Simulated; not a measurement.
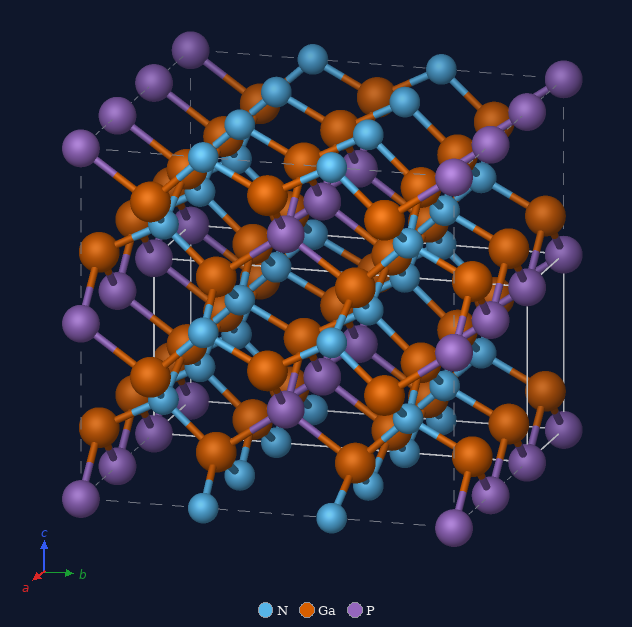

The figure gives a ball-and-stick picture of the atoms, viewed slightly off an axis. One conventional unit cell is drawn solid; the view covers 3×1×2 cells.

Ga3PN2, space group Imm2 (No. 44), a = 3.40 Å, b = 10.25 Å, c = 4.79 Å, α = 90.00°, β = 90.00°, γ = 90.00°.

Run with difference of finished runs, DFT, HSE06, plane waves, PAW and these settings: E_cut = 420 eV.

Is the electronic structure metallic or gapped?

Answer. A semiconductor at this level, with a gap of 1.04 eV.

The cell started as a structure type filled with these elements by a generator (whether the compound takes this form wasn't checked). Earlier steps of the study, as a rule a relaxation of our own, may have changed the cell and positions, so they can lie some per cent off the listed ones. A calculation with the program used it as input.
